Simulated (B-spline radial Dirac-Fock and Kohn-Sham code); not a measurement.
The fermium atom, configuration [Rn] 5f12 7s2. Computed with a radial B-spline solver: the impulse approximation on the Dirac–Fock momentum density (average of configuration).

A figure with this caption is to be made: «The total Compton profile J(pz).» What will it show?

J(0) = 13.6 a.u.⁻¹; the profile falls to half at pz ≈ 1.5 a.u. and is 5.99 at 2 a.u. and 3.39 at 4 a.u. Its area over all pz is the number of electrons, 100.

The computed plot:

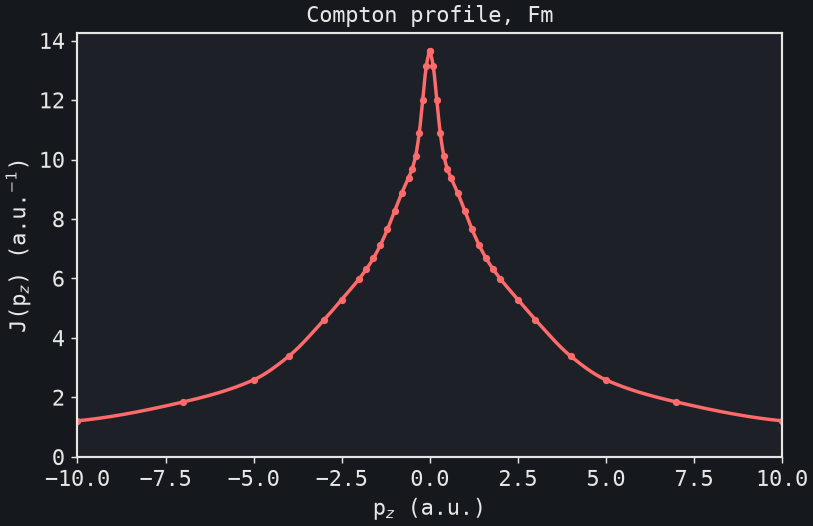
